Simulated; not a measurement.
# Unstable phonons of Ti

Ti, cubic, space group Im3̄m (No. 229), with a = 3.164 Å. The phonons were computed with LDA by linear response on a 6 × 6 × 6 mesh of wavevectors (a plane-wave cutoff of 420 eV and 18 × 18 × 18 k-points), at the computed lattice constants.

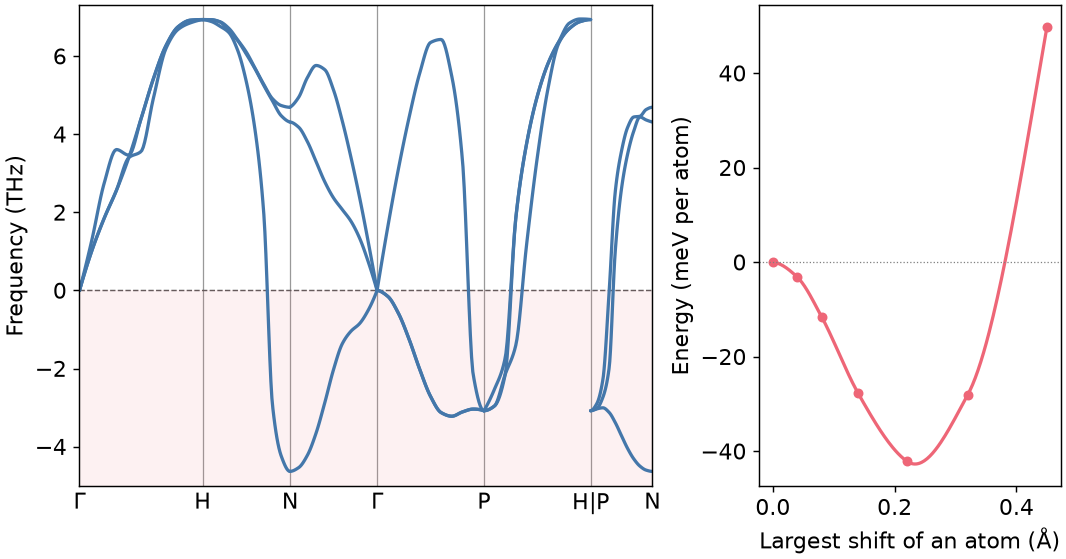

Imaginary frequencies are drawn below zero, as usual. Three branches dip below zero; the softest mode has 4.63i THz, at N. A static lattice of this kind isn't a minimum of the energy with LDA: displacing the atoms along the softest mode lowers it. The right-hand panel shows the energy as the atoms are moved along this pattern in the fixed cell: it falls to −42.1 meV per atom at a shift of about 0.22 Å and then rises again, one side of a double well. Interpolated over the whole Brillouin zone, roughly 26 % of the modes are imaginary.

Cost of the run (DFPT phonons, LDA, Ti, 1 atom, k-mesh 18×18×18, cutoff 420 eV, q-mesh 6×6×6): 64 s of wall time on 8 threads of AMD EPYC 9B45 (Zen 5), shared host.
